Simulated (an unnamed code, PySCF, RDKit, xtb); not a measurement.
# Which structure has the formula [NO2]+?, part 2 of 2

Given the formula [NO2]+ (charge +1) and nothing else, which arrangement of the atoms is the most stable in the gas at 298.15 K, and what are its properties?

xtb, the unnamed code and PySCF; isolated molecules. The steps go on from the part before.

## Step 10: c896at at CCSD(T)/def2-TZVPP

input.yaml

```yaml
crystal:
  periodic: [false, false, false]
  atoms:
    - symbol: N
      position_ang: [-3.248143, -0.567080, -2.654122]
    - symbol: O
      position_ang: [-3.628584, 0.057326, -1.685815]
    - symbol: O
      position_ang: [-4.018495, -1.102608, -3.423536]
basis:
  gaussian:
    orbitals: def2-TZVPP
scf:
  omitted_lower_state_checks: [cluster_reference]
correlation:
  method: ccsd_t
  frozen_orbitals: {O: 1, "N": 1}
total_charge: 1
magnetization:
  spin_polarized: true
  initial_magnetization: 2
```

Launch:

```
$ dft run input.yaml --threads 1 --pin off --max-ram 2610MiB --events-out events.jsonl --progress --plain --runs-dir runs
```

The log of the run, cut to the lines that bear on the results:

```text
Warning: RAYON_NUM_THREADS=1 ignored (pool sized by the plan → 1); use --threads N
Functional definition: HF
  name "HF"
[...]
617 factors; integrals over basis functions are off by at most 4.9e-4 eV
[...]
mean field -5543.47851830 eV, -203.7190780428 hartree, gradient 3.9e-6 eV, S^2 2.031178; 4 other end points of the search recorded, 0 dependent functions left out
3 core orbitals not correlated: weight in the atoms' cores, before any rotation towards them, 1.000 or more for the frozen orbitals, at most 0.000 for the correlated occupied ones
reference -5543.47851830 eV, -203.7190780428 hartree; 9, 7 occupied and 81, 83 virtual orbitals, 617 factors
second order -15.32000757 eV of doubles, -0.00000000 eV of singles
cycle   1  -15.13701882 eV  change    1.8e-1 eV  update   1.4e-1
[...]
cycle  12  -16.09859935 eV  change    1.6e-6 eV  update   1.7e-5
perturbative correction -0.82506917 eV, -0.0303207328 hartree
Total energy: -5560.40218682 eV, -204.3410113897 hartree
Checks for a lower state left out: cluster_reference
```

It took 34 s on 1 thread of AMD EPYC (Zen 3), shared host; peak memory 0.49 GiB.

For c896a, c352 the log finds that unrestricted Hartree-Fock orbitals lie lower, a sign to watch the closed-shell reference there.

## Step 11: Putting it together

Energies in kcal/mol from c896a; G adds the thermal terms to the CCSD(T)/def2-TZVPP energy. The columns left of the relaxed level are at the tight-binding geometries.

```
 label       SMILES     spin  r2SCAN-D4/def2-SVP  PBE-D3(BJ)/def2-SVP  HF/def2-TZVPP  MP2/def2-TZVPP  CCSD(T)/def2-TZVPP      G  share at equilibrium     T1
 c896a     O=[N+]=O  singlet                 0.0                  0.0            0.0             0.0                 0.0    0.0               100.0 %  0.022
c896at     O=[N+]=O  triplet               153.5                 79.3           30.0           112.6                78.1   73.4               < 0.1 %  0.045
  c352  [N][O][O] ‡  singlet               116.4                106.8          133.1           107.5               107.6  105.6               < 0.1 %  0.040
```

‡ marks the bonded skeleton alone, with all bonds drawn single: no Lewis structure was assigned that passes a check against the bond lengths.

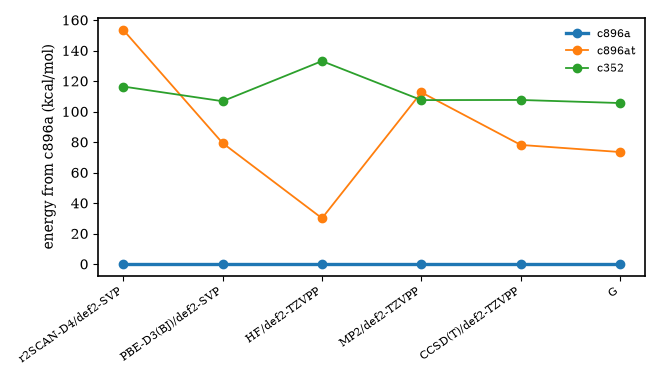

The finalists at each level, measured from c896a.

Lowest found: c896a, `O=[N+]=O`, a singlet of point group D∞h. Bond lengths: N1–O2 1.132 Å, N1–O3 1.132 Å. Angles: O2–N1–O3 180.0°.

```xyz
3

N     0.0000    0.0000    0.0000
O     0.0000    0.0000    1.1324
O     0.0000    0.0000   -1.1324
```

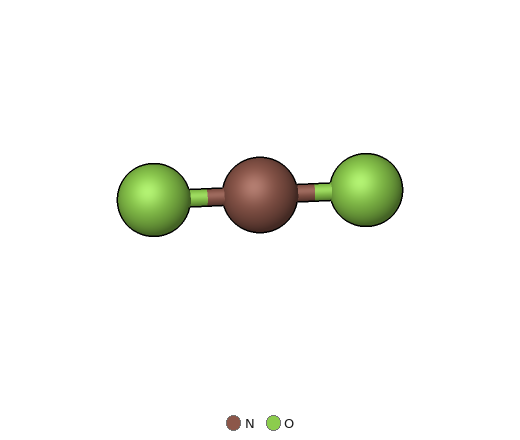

The lowest structure found, seen from a chosen angle (nitrogen brown, oxygen green).

## Step 12: Density, orbitals and dipole (PBE0/def2-TZVPD)

input.yaml

```yaml
crystal:
  periodic: [false, false, false]
  atoms:
    - {symbol: N, position_ang: [0.000000, 0.000000, 0.000000]}
    - {symbol: O, position_ang: [0.000000, 0.000000, 1.132405]}
    - {symbol: O, position_ang: [0.000000, 0.000000, -1.132405]}
basis:
  gaussian:
    orbitals: def2-TZVPD
total_charge: 1
hamiltonian:
  xc: pbe0
output: {forces: true, orbitals: {seedname: orbitals}}
```

Launch:

```
$ dft run input.yaml --threads 1 --pin off --max-ram 2610MiB --events-out events.jsonl --progress --plain --runs-dir runs
```

The log of the run, cut to the lines that bear on the results:

```text
Warning: RAYON_NUM_THREADS=1 ignored (pool sized by the plan → 1); use --threads N
Functional definition: PBE0
  name "PBE0"
[...]
547 factors; their error is unknown
[...]
mean field -5567.43661531 eV, -204.5995218686 hartree, gradient 4.2e-5 eV, S^2 0.000000; 0 other end points of the search recorded, 0 dependent functions left out
[...]
reference -5567.43663199 eV, -204.5995224816 hartree; 11, 11 occupied and 106, 106 virtual orbitals, 547 factors
Total energy: -5567.43663199 eV, -204.5995224816 hartree
Atom 0 at     0.000000     0.000000     0.000000 Å, force     0.000000     0.000000     0.000000 eV/Å
Atom 1 at     0.000000     0.000000     1.132405 Å, force    -0.000000    -0.000000    -2.721831 eV/Å
Atom 2 at     0.000000     0.000000    -1.132405 Å, force     0.000000    -0.000000     2.721831 eV/Å
Dipole moment:     0.000000     0.000000    -0.000000 e Å
```

Run time: 5.1 s. Hardware: 1 thread of AMD EPYC (Zen 3), shared host.

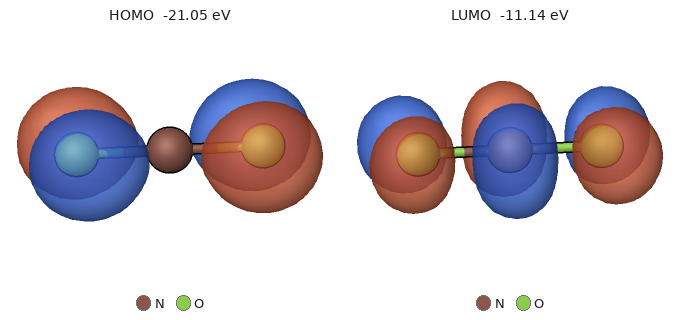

Frontier orbitals of this run, surfaces at ±0.2 Å^-3/2.

## Step 13: Frequencies after a tight-binding relaxation (GFN2-xTB)

start.xyz

```xyz
3
c896a
N      0.000000     0.000000     0.000000
O      0.000000     0.000000     1.132405
O      0.000000     0.000000    -1.132405
```

Launch:

```
$ xtb start.xyz --gfn 2 --ohess tight --chrg 1
```

The log of the run, cut to the lines that bear on the results:

```text
* xtb version 6.7.1
[...]
          :  # basis functions                  12          :
[...]
          :  # electrons                        16          :
[...]
          :  Hamiltonian                  GFN2-xTB          :
[...]
          :  net charge                          1          :
          :  unpaired electrons                  0          :
[...]
   *** convergence criteria satisfied after 9 iterations ***
[...]
   *** GEOMETRY OPTIMIZATION CONVERGED AFTER 3 ITERATIONS ***
[...]
   *** convergence criteria satisfied after 3 iterations ***
[...]
         ::                     SUMMARY                     ::
         :::::::::::::::::::::::::::::::::::::::::::::::::::::
         :: total energy             -10.419468643396 Eh    ::
         :: gradient norm              0.000152644113 Eh/a0 ::
         :: HOMO-LUMO gap              7.386272473250 eV    ::
         ::.................................................::
         :: SCC energy               -10.523009427493 Eh    ::
         :: -> isotropic ES            0.212298221915 Eh    ::
         :: -> anisotropic ES          0.000225306534 Eh    ::
         :: -> anisotropic XC          0.006014930189 Eh    ::
         :: -> dispersion             -0.000490478556 Eh    ::
         :: repulsion energy           0.103540784098 Eh    ::
         :: add. restraining           0.000000000000 Eh    ::
         :: total charge               1.000000000000 e     ::
         :::::::::::::::::::::::::::::::::::::::::::::::::::::
[...]
         8        2.0000           -0.8834366             -24.0395 (HOMO)
         9                         -0.6119960             -16.6533 (LUMO)
[...]
     #   Z          covCN         q      C6AA      α(0)
     1   7 N        1.846     0.846    11.033     4.923
     2   8 O        0.924     0.077    14.102     5.036
     3   8 O        0.924     0.077    14.102     5.036
[...]
molecular dipole:
                 x           y           z       tot (Debye)
 q only:        0.000       0.000       0.000
   full:        0.000      -0.000       0.000       0.000
molecular quadrupole (traceless):
[...]
          | TOTAL ENERGY              -10.419468643396 Eh   |
          | TOTAL ENTHALPY            -10.403323506618 Eh   |
          | TOTAL FREE ENERGY         -10.427533762157 Eh   |
          | GRADIENT NORM               0.000152658406 Eh/α |
[...]
```

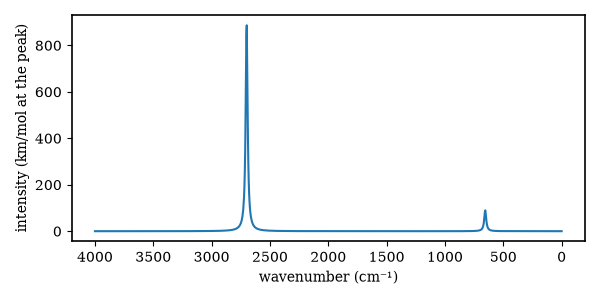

Harmonic infrared spectrum, unscaled, lines broadened by 10 cm⁻¹.

## Step 14: Electronic excitations (TD-CAM-B3LYP/def2-SVPD)

An in-house driver calls PySCF's response routines at TD-CAM-B3LYP/def2-SVPD; it has no typed input.

The log of the run:

```text
coarse grid: 3240 points
cycle   1  E = -204.1862949657  dE =  1.465e+00  |g| = 1.138e+00  |ddm| = 2.337e+00
cycle   2  E = -203.9112820262  dE =  2.750e-01  |g| = 1.814e+00  |ddm| = 1.848e+00
cycle   3  E = -204.4514819071  dE = -5.402e-01  |g| = 1.222e-01  |ddm| = 1.138e+00
cycle   4  E = -204.4539168250  dE = -2.435e-03  |g| = 2.917e-02  |ddm| = 1.691e-01
cycle   5  E = -204.4540583357  dE = -1.415e-04  |g| = 2.527e-03  |ddm| = 2.811e-02
cycle   6  E = -204.4540597783  dE = -1.443e-06  |g| = 4.714e-04  |ddm| = 3.368e-03
final grid: 33408 points
cycle   7  E = -204.4944856083  dE = -3.003e-06  |g| = 3.317e-03  |ddm| = 2.059e-02
cycle   8  E = -204.4944826282  dE =  2.980e-06  |g| = 5.460e-03  |ddm| = 4.964e-03
cycle   9  E = -204.4944874011  dE = -4.773e-06  |g| = 1.108e-04  |ddm| = 3.070e-03
cycle  10  E = -204.4944874035  dE = -2.363e-09  |g| = 2.420e-05  |ddm| = 1.353e-04
cycle  11  E = -204.4944874036  dE = -1.190e-10  |g| = 9.667e-07  |ddm| = 3.141e-05
converged SCF energy = -204.4944874036

Static polarisability (au): isotropic 13.357, principal 8.449 8.449 23.175

Singlet excitations
state   eV       nm        f      main configurations
  1   6.5749    188.6   0.00000   H->L+1 0.44, H-1->L 0.44
  2   7.0837    175.0   0.00000   H->L 0.31, H-1->L+1 0.31, H-1->L 0.19
  3   7.0837    175.0   0.00000   H-1->L 0.31, H->L+1 0.31, H-1->L+1 0.19
  4  11.0331    112.4   0.00000   H-1->L+2 0.96
  5  11.0331    112.4   0.00000   H->L+2 0.96
  6  12.5305     98.9   0.00000   H-4->L+1 0.45, H-3->L 0.45
  7  12.5651     98.7   0.00000   H-2->L 0.99
  8  12.5651     98.7   0.00000   H-2->L+1 0.99

Triplet excitations (Tamm-Dancoff, eV): 5.3754 5.8991 5.8991
```

The roots found:

```
excited state  energy (eV)  strength
            1        6.575    0.0000
            2        7.084    0.0000
            3        7.084    0.0000
            4       11.033    0.0000
            5       11.033    0.0000
            6       12.530    0.0000
            7       12.565    0.0000
            8       12.565    0.0000
```

## Step 15: NMR shieldings (GIAO PBE0/pcSseg-1)

An in-house driver calls PySCF's response routines at GIAO PBE0/pcSseg-1; it has no typed input.

The log of the run:

```text
coarse grid: 3240 points
cycle   1  E = -204.2249230177  dE =  1.442e+00  |g| = 1.070e+00  |ddm| = 1.870e+00
cycle   2  E = -203.7556457027  dE =  4.693e-01  |g| = 2.081e+00  |ddm| = 1.328e+00
cycle   3  E = -204.4482309513  dE = -6.926e-01  |g| = 1.177e-01  |ddm| = 8.065e-01
cycle   4  E = -204.4503792000  dE = -2.148e-03  |g| = 4.138e-02  |ddm| = 7.449e-02
cycle   5  E = -204.4506360933  dE = -2.569e-04  |g| = 2.026e-03  |ddm| = 1.769e-02
cycle   6  E = -204.4506366963  dE = -6.030e-07  |g| = 1.968e-04  |ddm| = 1.096e-03
final grid: 33408 points
cycle   7  E = -204.4861559270  dE =  1.407e-05  |g| = 1.331e-02  |ddm| = 1.010e-02
cycle   8  E = -204.4860753813  dE =  8.055e-05  |g| = 2.604e-02  |ddm| = 1.448e-02
cycle   9  E = -204.4861834499  dE = -1.081e-04  |g| = 6.872e-04  |ddm| = 9.798e-03
cycle  10  E = -204.4861835358  dE = -8.595e-08  |g| = 1.458e-05  |ddm| = 3.722e-04
cycle  11  E = -204.4861835358  dE = -3.973e-11  |g| = 3.672e-06  |ddm| = 9.806e-06
converged SCF energy = -204.4861835358

GIAO shielding tensors (ppm)
atom      isotropic    diamagn.    paramagn.     s11        s22        s33       span
  0 N      -30.321     315.811    -346.131   -218.861   -218.861    346.760    565.621
  1 O       66.153     392.243    -326.091   -106.118   -106.117    410.693    516.811
  2 O       66.153     392.243    -326.091   -106.118   -106.117    410.693    516.811
```

Isotropic shieldings, averaged over atoms that the bond graph makes equivalent (absolute, not shifts):

```
 atoms  shielding (ppm)
    N1            -30.3
O2, O3             66.2
```

## Step 16: One electron fewer at the same geometry (PBE0/def2-TZVPD)

Edit input.yaml of step 12 so:

```diff
@@ -9,5 +9,7 @@
     orbitals: def2-TZVPD
-total_charge: 1
+total_charge: 2
 hamiltonian:
-  xc: pbe0
-output: {forces: true, orbitals: {seedname: orbitals}}
+  xc: {name: PBE0}
+magnetization:
+  spin_polarized: true
+  initial_magnetization: 1
```

Launch:

```
$ dft run input.yaml --threads 1 --pin off --max-ram 2610MiB --events-out events.jsonl --progress --plain --runs-dir runs
```

The log of the run:

```text
Warning: RAYON_NUM_THREADS=1 ignored (pool sized by the plan → 1); use --threads N
[... 2 set-up lines as earlier in the session ...]
  parameter a = 0.25
  parameter kappa = 0.804
  parameter beta = 0.06672455060314922
  exchange = (1 - a)*pbe_x(kappa = kappa, mu = beta*pi^2/3) + a*exact_x
  correlation = pbe_c(beta = beta)
547 factors; their error is unknown
mean field evaluation 1: about -5540.1181 eV, gradient 3.2e1 eV
mean field evaluation 2: about -5540.8548 eV, gradient 2.7e1 eV
mean field evaluation 4: about -5542.9846 eV, gradient 9.8e-1 eV
mean field evaluation 8: about -5543.0304 eV, gradient 2.4e-2 eV
mean field evaluation 16: about -5543.0304 eV, gradient 9.4e-6 eV
mean field -5543.03036386 eV, -203.7026086711 hartree, gradient 9.4e-6 eV, S^2 0.799777; 0 other end points of the search recorded, 0 dependent functions left out
reference -5543.03037280 eV, -203.7026089994 hartree; 11, 10 occupied and 106, 107 virtual orbitals, 547 factors
Total energy: -5543.03037280 eV, -203.7026089994 hartree
```

It took 7.2 s on 1 thread of AMD EPYC (Zen 3), shared host.

Difference from the parent: 24.41 eV.

## Step 17: One electron more at the same geometry (PBE0/def2-TZVPD)

input.yaml

```yaml
crystal:
  periodic: [false, false, false]
  atoms:
    - symbol: N
      position_ang: [0.000000, 0.000000, 0.000000]
    - symbol: O
      position_ang: [0.000000, 0.000000, 1.132405]
    - symbol: O
      position_ang: [0.000000, 0.000000, -1.132405]
basis:
  gaussian: {orbitals: def2-TZVPD}
magnetization: {spin_polarized: true, initial_magnetization: 1}
hamiltonian: {xc: {name: PBE0}}
scf: {lower_state_search: "off"}
```

Launch:

```
$ dft run input.yaml --threads 1 --pin off --max-ram 2610MiB --events-out events.jsonl --progress --plain --runs-dir runs
```

The log of the run, cut to the lines that bear on the results:

```text
Warning: RAYON_NUM_THREADS=1 ignored (pool sized by the plan → 1); use --threads N
[... 2 set-up lines as earlier in the session ...]
[...]
547 factors; their error is unknown
[...]
mean field -5575.16789813 eV, -204.8836412718 hartree, gradient 9.7e-6 eV, S^2 0.753923; 0 other end points of the search recorded, 0 dependent functions left out
reference -5575.16793991 eV, -204.8836428071 hartree; 12, 11 occupied and 105, 106 virtual orbitals, 547 factors
Total energy: -5575.16793991 eV, -204.8836428071 hartree
Checks for a lower state left out: stability, starts, cluster_reference, orbital_swaps, neighbouring_geometries, increment
```

Wall time 5.4 s (1 thread of AMD EPYC (Zen 3), shared host).

Parent less the species with the added electron: 7.73 eV.

## Step 18: The triplet at the same geometry (PBE0/def2-TZVPD)

input.yaml

```yaml
crystal:
  periodic: [false, false, false]
  atoms:
    - symbol: "N"
      position_ang: [0.000000, 0.000000, 0.000000]
    - symbol: O
      position_ang: [0.000000, 0.000000, 1.132405]
    - symbol: O
      position_ang: [0.000000, 0.000000, -1.132405]
basis:
  gaussian: {orbitals: def2-TZVPD}
total_charge: 1
magnetization: {spin_polarized: true, initial_magnetization: 2}
hamiltonian: {xc: pbe0}
```

Launch:

```
$ dft run input.yaml --threads 1 --pin off --max-ram 2610MiB --events-out events.jsonl --progress --plain --runs-dir runs
```

The log of the run, cut to the lines that bear on the results:

```text
Warning: RAYON_NUM_THREADS=1 ignored (pool sized by the plan → 1); use --threads N
[... 7 set-up lines as earlier in the session ...]
547 factors; their error is unknown
mean field evaluation 1: about -5558.9806 eV, gradient 2.6e1 eV
mean field evaluation 2: about -5560.1223 eV, gradient 1.9e1 eV
mean field evaluation 4: about -5561.0950 eV, gradient 1.2e0 eV
mean field evaluation 8: about -5561.1320 eV, gradient 2.2e-2 eV
mean field evaluation 16: about -5561.1320 eV, gradient 1.2e-5 eV
mean field evaluation 32: about -5561.1048 eV, gradient 1.6e-2 eV
mean field -5561.76508337 eV, -204.3910969141 hartree, gradient 4.7e-6 eV, S^2 2.005884; 3 other end points of the search recorded, 0 dependent functions left out
reference -5561.76510238 eV, -204.3910976129 hartree; 12, 10 occupied and 105, 107 virtual orbitals, 547 factors
Total energy: -5561.76510238 eV, -204.3910976129 hartree
```

Wall time 23 s (1 thread of AMD EPYC (Zen 3), shared host).

It lies 5.67 eV above the singlet.

## Step 19: Stability of the closed-shell solution (PBE0/def2-SVP)

input.py

```python
# O=[N+]=O
from pyscf import gto, dft

molecule = gto.Mole()
molecule.atom = [
    ('N', (0.000000, 0.000000, 0.000000)),
    ('O', (0.000000, 0.000000, 1.132405)),
    ('O', (0.000000, 0.000000, -1.132405)),
]
molecule.max_memory = 1860
molecule.verbose = 3
molecule.basis = 'def2-svp'
molecule.spin = 0
molecule.charge = 1
molecule.build()

mf = dft.RKS(molecule, xc='pbe0')
mf = mf.density_fit(auxbasis='def2-universal-jkfit')
mf.max_cycle = 100
mf.grids.level = 3
mf.kernel()
if not mf.converged:
    mf = mf.newton().run(mf.mo_coeff, mf.mo_occ)

energy = mf.e_tot
print('Final energy', energy)
mo_i, mo_e, stable_i, stable_e = mf.stability(internal=True, external=True, return_status=True)
print('stable: internal', stable_i, 'external', stable_e)
```

Launch:

```
$ OMP_NUM_THREADS=1 python input.py
```

The log of the run:

```text
converged SCF energy = -204.351700342779
Final energy -204.35170034277877
<class 'pyscf.df.df_jk.DFRKS'> wavefunction is stable in the internal stability analysis
<class 'pyscf.df.df_jk.DFRKS'> wavefunction is stable in the real -> complex stability analysis
<class 'pyscf.df.df_jk.DFRKS'> wavefunction is stable in the RHF/RKS -> UHF/UKS stability analysis
stable: internal True external True
```

## Step 20: Summary of results

This closing draws on all 2 parts.

| quantity | value |
| --- | --- |
| lowest structure found | O=[N+]=O, singlet, D∞h |
| next finalist | O=[N+]=O, triplet, 73.4 kcal/mol higher in G |
| share at equilibrium, among the finalists | 100.0 % |
| funnel | 3 starts, 2 minima at GFN2-xTB, 4 screening runs, 3 relaxed, 3 ranked |
| harmonic wavenumbers, lowest and highest (PBE-D3(BJ)/def2-SVP) | 595 and 2469 cm⁻¹ |
| rotational constants, same geometry | 0.4108 cm⁻¹ |
| HOMO energy (PBE0/def2-TZVPD) | -21.05 eV |
| LUMO energy (PBE0/def2-TZVPD) | -11.14 eV |
| HOMO–LUMO gap (PBE0/def2-TZVPD) | 9.91 eV |
| lowest excitation (TD-CAM-B3LYP/def2-SVPD) | 6.57 eV (f = 0.000) |
| lowest triplet excitation, same level, Tamm-Dancoff | 5.38 eV |
| vertical ionisation energy | 24.41 eV |
| vertical recombination energy (electron added) | 7.73 eV |
| vertical triplet less singlet | +5.67 eV |

The lowest structure found is `O=[N+]=O`. Among the finalists first place is clear (73.4 kcal/mol); structures outside the list aren't covered. r2SCAN-D4/def2-SVP, PBE-D3(BJ)/def2-SVP, HF/def2-TZVPP and MP2/def2-TZVPP already put its bonding pattern lowest among the structures in one piece. A large T1 diagnostic among the finalists warns that one reference determinant may not suffice. It concerns: the winner; the finalist O=[N+]=O (triplet); the finalist [N][O][O] ‡ (singlet). The search is not exhaustive (a finite list of starts, one conformer a finalist), so a lower isomer can't be ruled out.

‡ marks the bonded skeleton alone, with all bonds drawn single: no Lewis structure was assigned that passes a check against the bond lengths.
